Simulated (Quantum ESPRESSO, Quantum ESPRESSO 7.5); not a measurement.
# CoSi2(111), 3 trilayers against a metal electrode, stepped through the charge of the slab

Wanted: a table for CoSi2(111), 3 trilayers against a metal electrode against the charge of the slab, and what can be fitted to it.

Program: Quantum ESPRESSO 7.5. Level of theory: plane-wave DFT, PBE, GBRV ultrasoft pseudopotentials. Results are calculated unless marked as measured.

**1. Starting point**

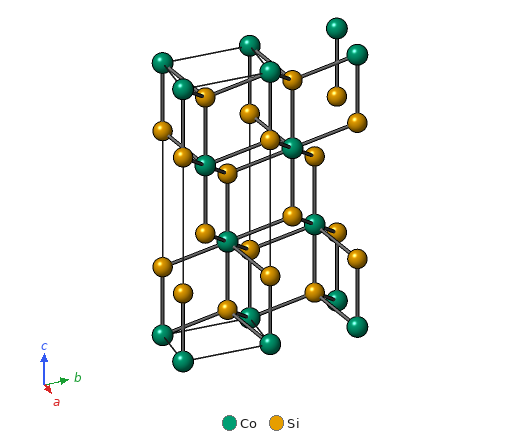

The cell as given, from the side, with the c axis up (cobalt teal, silicon orange). 1×2×1 cells are drawn. Some periodic images of atoms are drawn too.

Structure file:

```cif
data_structure
_symmetry_space_group_name_H-M 'Fm-3m'
_symmetry_Int_Tables_number 225
_cell_length_a 5.3600
_cell_length_b 5.3600
_cell_length_c 5.3600
_cell_angle_alpha 90.000
_cell_angle_beta 90.000
_cell_angle_gamma 90.000
_cell_volume 153.99
loop_
_atom_site_label
_atom_site_type_symbol
_atom_site_symmetry_multiplicity
_atom_site_Wyckoff_symbol
_atom_site_fract_x
_atom_site_fract_y
_atom_site_fract_z
_atom_site_occupancy
Co1 Co 4 a 0.00000 0.00000 0.00000 1
Si1 Si 8 c 0.25000 0.25000 0.25000 1
```

Set-up: The slab is relaxed neutral, then held. ESM with bc3: vacuum below and a metal electrode about 6 Å above the top atoms. Cold smearing of 0.02 Ry. Charges are set per cell from the starting area. The slabs take the lattice constants of the bulk relaxed by the same program.

Members 2, 3, 4.5, 6, 7 and 8 took the same steps and show in the table alone.

This run has no spin polarisation, although Co can carry a moment. A spin-polarised state was not tried and may lie lower.

**2. Relaxing cell and ions of the reference**

The bulk crystal is relaxed in cell and atoms; the members are built on its lattice constants.

Contents of ref.vc.in:

```
&control
  prefix = 'ref.vc'
  outdir = './out'
  pseudo_dir = './pseudo'
  nstep = 40
  forc_conv_thr = 0.0003
  calculation = 'vc-relax'
/
&system
  ibrav = 0
  nat = 9
  ntyp = 2
  ecutwfc = 50
  ecutrho = 250
  occupations = 'smearing'
  smearing = 'mv'
  degauss = 0.02
/
&electrons
  conv_thr = 1e-09
  mixing_beta = 0.4
  electron_maxstep = 120
/
&ions
/
&cell
  press_conv_thr = 0.3
/
ATOMIC_SPECIES
  Co  58.9332  co_pbe_v1.2.uspp.F.UPF
  Si  28.0850  si_pbe_v1.uspp.F.UPF
CELL_PARAMETERS angstrom
  3.79009234715989 0.00000000000000 0.00000000000000
  -1.89504617357995 3.28231625532946 0.00000000000000
  0.00000000000000 0.00000000000000 9.28379232856918
ATOMIC_POSITIONS crystal
  Co  0.000000000000 0.000000000000 0.000000000000
  Si  0.333333333333 0.666666666667 0.083333333333
  Si  0.666666666667 0.333333333333 0.916666666667
  Co  0.333333333333 0.666666666667 0.333333333333
  Si  0.666666666667 0.333333333333 0.416666666667
  Si  0.000000000000 0.000000000000 0.250000000000
  Co  0.666666666667 0.333333333333 0.666666666667
  Si  0.000000000000 0.000000000000 0.750000000000
  Si  0.333333333333 0.666666666667 0.583333333333
K_POINTS automatic
  12 12 5 0 0 0
```

The run is started by

```sh
OMP_NUM_THREADS=1 mpirun -n 4 pw.x -nk 4 -in ref.vc.in > ref.vc.out
```

What it wrote:

```text
Program PWSCF v.7.5 starts
[citation notice left out]

     Parallel version (MPI & OpenMP), running on       4 processor cores
     Number of MPI processes:                 4
     Threads/MPI process:                     1

     MPI processes distributed on     1 nodes
[...]
Current dimensions of program PWSCF are:
     Max number of different atomic species (ntypx) = 10
     Max number of k-points (npk) =  40000
     Max angular momentum in pseudopotentials (lmaxx) =  4
     Found identity + (  0.3333 -0.3333  0.3333) symmetry
     This is a supercell, fractional translations are disabled
     Message from routine setup:
     using ibrav=0 with symmetry is DISCOURAGED, use correct ibrav instead

     K-points division:     npool     =       4
     Subspace diagonalization in iterative solution of the eigenvalue problem:
     a serial algorithm will be used

     G-vector sticks info
     --------------------
     sticks:   dense  smooth     PW     G-vecs:    dense   smooth      PW
     Sum         877     703    211                51881    37081    5977

     Using Slab Decomposition

     bravais-lattice index     =            0
     lattice parameter (alat)  =       7.1622  a.u.
     unit-cell volume          =     779.3853 (a.u.)^3
     number of atoms/cell      =            9
     number of atomic types    =            2
     number of electrons       =        75.00
     number of Kohn-Sham states=           46
     kinetic-energy cutoff     =      50.0000  Ry
     charge density cutoff     =     250.0000  Ry
     scf convergence threshold =      1.0E-09
     mixing beta               =       0.4000
     number of iterations used =            8  plain     mixing
     energy convergence thresh.=      1.0E-04
     force convergence thresh. =      3.0E-04
     press convergence thresh. =      3.0E-01
     Exchange-correlation= SLA  PW   PBE  PBE
                           (   1   4   3   4   0   0   0)
     nstep                     =           40

     celldm(1)=   7.162237  celldm(2)=   0.000000  celldm(3)=   0.000000
     celldm(4)=   0.000000  celldm(5)=   0.000000  celldm(6)=   0.000000

     crystal axes: (cart. coord. in units of alat)
               a(1) = (   1.000000   0.000000   0.000000 )
               a(2) = (  -0.500000   0.866025   0.000000 )
               a(3) = (   0.000000   0.000000   2.449490 )

     reciprocal axes: (cart. coord. in units 2 pi/alat)
               b(1) = (  1.000000  0.577350 -0.000000 )
               b(2) = (  0.000000  1.154701  0.000000 )
               b(3) = (  0.000000 -0.000000  0.408248 )

     PseudoPot. # 1 for Co read from file:
     ./pseudo/co_pbe_v1.2.uspp.F.UPF
     Pseudo is Ultrasoft + core correction, Zval = 17.0
     Generated by new atomic code, or converted to UPF format
     Using radial grid of  863 points,  6 beta functions with:
                l(1) =   0
                l(2) =   0
                l(3) =   1
                l(4) =   1
                l(5) =   2
                l(6) =   2
     Q(r) pseudized with  8 coefficients,  rinner =    1.200   1.200   1.200
                                                       1.200   1.200

     PseudoPot. # 2 for Si read from file:
     ./pseudo/si_pbe_v1.uspp.F.UPF
     Pseudo is Ultrasoft + core correction, Zval =  4.0
     Generated by new atomic code, or converted to UPF format
     Using radial grid of  899 points,  6 beta functions with:
                l(1) =   0
                l(2) =   0
                l(3) =   1
                l(4) =   1
                l(5) =   2
                l(6) =   2
     Q(r) pseudized with  8 coefficients,  rinner =    0.900   0.900   0.900
                                                       0.900   0.900

     atomic species   valence    mass     pseudopotential
     Co               17.00    58.93320     Co( 1.00)
     Si                4.00    28.08500     Si( 1.00)

     12 Sym. Ops., with inversion, found

   Cartesian axes

     site n.     atom                  positions (alat units)
         1        Co     tau(   1) = (   0.0000000   0.0000000   0.0000000  )
         2        Si     tau(   2) = (  -0.0000000   0.5773503   0.2041241  )
         3        Si     tau(   3) = (   0.5000000   0.2886751   2.2453656  )
         4        Co     tau(   4) = (  -0.0000000   0.5773503   0.8164966  )
         5        Si     tau(   5) = (   0.5000000   0.2886751   1.0206207  )
         6        Si     tau(   6) = (   0.0000000   0.0000000   0.6123724  )
         7        Co     tau(   7) = (   0.5000000   0.2886751   1.6329932  )
         8        Si     tau(   8) = (   0.0000000   0.0000000   1.8371173  )
         9        Si     tau(   9) = (  -0.0000000   0.5773503   1.4288690  )

     number of k points=    81  Marzari-Vanderbilt smearing, width (Ry)=  0.0200
                       cart. coord. in units 2pi/alat
        k(    1) = (   0.0000000   0.0000000   0.0000000), wk =   0.0027778
        k(    2) = (   0.0000000   0.0000000   0.0816497), wk =   0.0055556
        k(    3) = (   0.0000000   0.0000000   0.1632993), wk =   0.0055556
        k(    4) = (   0.0000000   0.0962250   0.0000000), wk =   0.0166667
        k(    5) = (   0.0000000   0.0962250   0.0816497), wk =   0.0166667
        k(    6) = (   0.0000000   0.0962250   0.1632993), wk =   0.0166667
        k(    7) = (   0.0000000   0.1924501   0.0000000), wk =   0.0166667
        k(    8) = (   0.0000000   0.1924501   0.0816497), wk =   0.0166667
        k(    9) = (   0.0000000   0.1924501   0.1632993), wk =   0.0166667
        k(   10) = (   0.0000000   0.2886751   0.0000000), wk =   0.0166667
[...]
k(   81) = (  -0.2500000   0.5292377  -0.1632993), wk =   0.0333333

     Dense  grid:    51881 G-vectors     FFT dimensions: (  40,  40,  90)

     Smooth grid:    37081 G-vectors     FFT dimensions: (  36,  36,  80)

     Estimated max dynamical RAM per process >     161.76 MB

     Estimated total dynamical RAM >     609.04 MB

     Check: negative core charge=   -0.000013

     Initial potential from superposition of free atoms

     starting charge      71.9960, renormalised to      75.0000
     Starting wfcs are   63 randomized atomic wfcs

     total cpu time spent up to now is        5.5 secs

     per-process dynamical memory:   120.6 Mb

     Self-consistent Calculation

     iteration #  1     ecut=    50.00 Ry     beta= 0.40
     Davidson diagonalization with overlap
     ethr =  1.00E-02,  avg # of iterations =  4.0

     total cpu time spent up to now is       18.5 secs

     total energy              =    -928.85017371 Ry
[...]
10.3727  10.6137  10.6640  10.7672  10.8431  10.9298  11.1182  11.6646
    12.1955  12.8639  13.1652  13.5840  13.7410  14.4837  14.9598  15.0544
    15.3070  15.7479  16.2900  16.5408  16.6396  16.6623

          k = 0.0000 0.0962 0.1633 (  4606 PWs)   bands (ev):

   -82.0204 -82.0204 -82.0204 -45.3422 -45.3421 -45.3419 -45.3419 -45.3419
   -45.3418 -45.3417 -45.3402 -45.3397  -0.0049   0.3279   2.7970   3.8245
     7.3335   7.9216   8.6670   8.7958   8.8692   8.8938   8.9463   9.2348
    10.3965  10.4513  10.6513  10.8535  10.9034  10.9237  11.1451  12.0544
    12.3946  12.4601  13.3802  13.6293  13.6454  14.1714  14.8465  15.0052
    15.1976  15.6660  16.3000  16.3366  16.5785  16.8071

[...]
the Fermi energy is    12.7164 ev

!    total energy              =    -953.34713029 Ry
     estimated scf accuracy    <          5.1E-10 Ry
     smearing contrib. (-TS)   =       0.00403967 Ry
     internal energy E=F+TS    =    -953.35116995 Ry

     The total energy is F=E-TS. E is the sum of the following terms:
     one-electron contribution =    -714.12497338 Ry
     hartree contribution      =     396.30853868 Ry
     xc contribution           =    -124.69941010 Ry
     ewald contribution        =    -510.83532515 Ry

     convergence has been achieved in  23 iterations

     Forces acting on atoms (cartesian axes, Ry/au):

     atom    1 type  1   force =     0.00000000   -0.00000000    0.00000000
     atom    2 type  2   force =     0.00000000    0.00000000    0.00001399
     atom    3 type  2   force =    -0.00000000   -0.00000000   -0.00001399
     atom    4 type  1   force =     0.00000000    0.00000000    0.00001022
     atom    5 type  2   force =    -0.00000000   -0.00000000    0.00001424
     atom    6 type  2   force =    -0.00000000   -0.00000000   -0.00001434
     atom    7 type  1   force =    -0.00000000    0.00000000   -0.00001022
     atom    8 type  2   force =    -0.00000000   -0.00000000    0.00001434
     atom    9 type  2   force =     0.00000000    0.00000000   -0.00001424

     Total force =     0.000038     Total SCF correction =     0.000040
     SCF correction compared to forces is large: reduce conv_thr to get better values

     Computing stress (Cartesian axis) and pressure

          total   stress  (Ry/bohr**3)                   (kbar)     P=       -4.04
  -0.00002939  -0.00000000   0.00000000           -4.32       -0.00        0.00
  -0.00000000  -0.00002939  -0.00000000           -0.00       -4.32       -0.00
   0.00000000  -0.00000000  -0.00002359            0.00       -0.00       -3.47

     BFGS Geometry Optimization
     Energy error            =      4.5E-05 Ry
     Gradient error          =      1.4E-05 Ry/Bohr
     Cell gradient error     =      4.3E+00 kbar

     number of scf cycles    =   1
     number of bfgs steps    =   0

     enthalpy           new  =    -953.3471302867 Ry

     new trust radius        =       0.0041028619 bohr
     new conv_thr            =       0.0000000010 Ry

     new unit-cell volume =    777.78143 a.u.^3 (   115.25532 Ang^3 )
     density =      4.97504 g/cm^3

CELL_PARAMETERS (angstrom)
   3.787307313  -0.000000000  -0.000000000
  -1.893653656   3.279904345  -0.000000000
   0.000000000  -0.000000000   9.278317852

ATOMIC_POSITIONS (crystal)
Co               0.0000000000       -0.0000000000        0.0000000000
Si               0.3333333333        0.6666666667        0.0833341308
Si               0.6666666667        0.3333333333        0.9166658692
Co               0.3333333333        0.6666666667        0.3333339156
Si               0.6666666667        0.3333333333        0.4166674781
Si              -0.0000000000       -0.0000000000        0.2499991828
Co               0.6666666667        0.3333333333        0.6666660844
Si              -0.0000000000       -0.0000000000        0.7500008172
Si               0.3333333333        0.6666666667        0.5833325219

[...]
NEW-OLD atomic charge density approx. for the potential
     New effective cutoffs (rho, wfc):  250.23   50.07

     Check: negative core charge=   -0.000013

     total cpu time spent up to now is      242.4 secs

     per-process dynamical memory:   143.4 Mb

     Self-consistent Calculation

     iteration #  1     ecut=    50.00 Ry     beta= 0.40
     Davidson diagonalization with overlap
     ethr =  1.00E-06,  avg # of iterations =  2.0

     Threshold (ethr) on eigenvalues was too large:
     Diagonalizing with lowered threshold

     Davidson diagonalization with overlap
     ethr =  2.40E-08,  avg # of iterations =  1.6

     total cpu time spent up to now is      263.0 secs

     total energy              =    -953.34714436 Ry
     estimated scf accuracy    <       0.00002433 Ry

[...]
iteration #  8     ecut=    50.00 Ry     beta= 0.40
[...]
End of self-consistent calculation

          k = 0.0000 0.0000 0.0000 (  4551 PWs)   bands (ev):

   -81.9904 -81.9903 -81.9903 -45.3122 -45.3122 -45.3122 -45.3122 -45.3119
   -45.3119 -45.3115 -45.3115 -45.3095  -0.3500   1.2956   1.2956   5.6113
     5.6113   8.7065   8.7065   8.7067   9.1112   9.1112   9.1112   9.1112
    10.8066  10.8066  10.8066  10.8066  10.8800  10.8800  11.1900  11.1900
    13.2407  13.2407  13.2407  13.2407  13.5343  15.3822  15.3822  16.2144
    16.2161  16.2161  16.2289  16.2293  16.2293  16.4229

          k = 0.0000 0.0000 0.0817 (  4593 PWs)   bands (ev):

   -81.9904 -81.9903 -81.9903 -45.3123 -45.3123 -45.3122 -45.3122 -45.3119
   -45.3119 -45.3119 -45.3110 -45.3096  -0.2824   0.7145   1.9833   4.6647
     6.5348   8.5350   8.7307   8.7307   9.0149   9.0149   9.1722   9.1722
    10.7399  10.7399  10.8211  10.8588  10.8588  10.9626  10.9626  11.7617
    12.7157  12.7157  13.6092  13.8308  13.8308  15.0431  15.1337  15.4694
    15.6190  15.6190  16.2908  16.2908  16.6421  16.6421

          k = 0.0000 0.0000 0.1634 (  4612 PWs)   bands (ev):

   -81.9903 -81.9903 -81.9903 -45.3123 -45.3123 -45.3121 -45.3121 -45.3121
   -45.3120 -45.3120 -45.3104 -45.3100  -0.0804   0.2534   2.7306   3.7786
     7.3731   8.0634   8.8000   8.8000   8.9019   8.9019   9.1983   9.1983
    10.6415  10.7531  10.7531  10.8066  10.8066  11.1362  11.1362  12.3551
    12.3551  12.5325  13.3763  14.4369  14.4369  14.4672  14.7549  15.0322
    15.0322  15.4764  16.2293  16.2293  16.9552  17.1394

          k = 0.0000 0.0963 0.0000 (  4632 PWs)   bands (ev):

   -81.9904 -81.9903 -81.9903 -45.3124 -45.3124 -45.3123 -45.3122 -45.3121
   -45.3119 -45.3114 -45.3114 -45.3095  -0.2561   1.3855   1.3857   5.6529
     5.6592   8.4850   8.7248   8.7420   8.8131   9.0145   9.1006   9.2779
    10.4027  10.5201  10.8227  10.8781  10.9587  11.0351  11.1099  11.1330
    12.5803  12.7363  13.2245  13.4984  13.6323  14.8933  15.1550  15.2364
    15.4798  15.8345  16.3366  16.5201  16.5672  16.8311

          k = 0.0000 0.0963 0.0817 (  4615 PWs)   bands (ev):

   -81.9904 -81.9903 -81.9903 -45.3125 -45.3123 -45.3123 -45.3122 -45.3121
   -45.3119 -45.3118 -45.3109 -45.3096  -0.1887   0.8061   2.0714   4.7254
     6.5572   8.3305   8.7221   8.7858   8.8874   8.9144   9.0327   9.2986
    10.3987  10.6430  10.6910  10.7933  10.8694  10.9567  11.1457  11.6948
    12.2279  12.8976  13.1990  13.6318  13.7776  14.5198  14.9975  15.0985
    15.3474  15.7856  16.3304  16.5811  16.6840  16.7081

          k = 0.0000 0.0963 0.1634 (  4606 PWs)   bands (ev):

   -81.9903 -81.9903 -81.9903 -45.3125 -45.3124 -45.3122 -45.3122 -45.3122
   -45.3120 -45.3120 -45.3104 -45.3100   0.0128   0.3460   2.8184   3.8473
     7.3591   7.9470   8.6910   8.8202   8.8934   8.9181   8.9703   9.2589
    10.4257  10.4770  10.6772  10.8799  10.9301  10.9511  11.1727  12.0868
    12.4275  12.4918  13.4172  13.6657  13.6799  14.2128  14.8918  15.0481
    15.2376  15.7035  16.3416  16.3768  16.6214  16.8510

[...]
-81.9874 -81.9874 -81.9873 -45.3110 -45.3110 -45.3109 -45.3106 -45.3104
[key lines of the parts left out:]
total energy              =    -953.34715616 Ry
```

It took 12 min on 4 MPI ranks of Arm Neoverse V1, shared host; peak memory 0.79 GiB.

Little changed from the start: no atom moved by 0.005 Å and no cell edge by 0.1 %.

 The last row is no step: it is a fresh SCF in the final cell with a new plane-wave basis, +0 meV from the row before.

Numbers from this step:

```
free energy  : -12970.9485 eV
Fermi energy : 12.75 eV
```

(Part 1 of 4 ends here.)

[Logs are printed without paths, hosts, clocks, repeated set-up lines and the standing remarks that a program may print on its own settings, such as how far it seeks lower states.]

[Hosts, paths, dates, database ids (printed as entryN), source tags and the programs' standing remarks are cut or masked in the printed files.]

[Maps of the electrostatic potential energy from the unnamed code leave out the sawtooth potential of an applied field or a dipole correction, so their vacuum need not be flat; planar profiles and work functions include it.]
